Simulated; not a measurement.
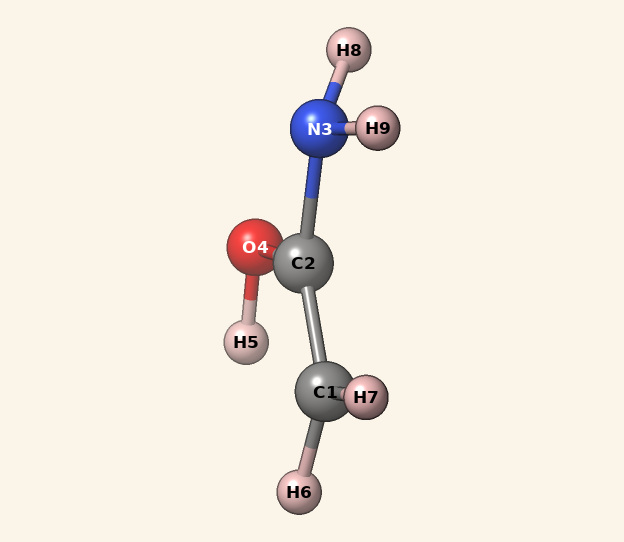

O4 lies behind C2. The molecule seen a little off the C2–O4 bond, C2 in front. Distant atoms are faded towards the background colour. The computed structure is the end point of a PBE0-D4/def2-TZVP optimisation.

**What is the torsion angle N3–C2–O4–H5? The sign is positive where the front bond must turn clockwise to cover the back bond.**

179°, antiperiplanar (anti).

The PBE0-D4/def2-TZVP relaxation behind this (9 atoms in its input) took 16 s of wall time on 4 threads (processor not recorded). The program was a development build.
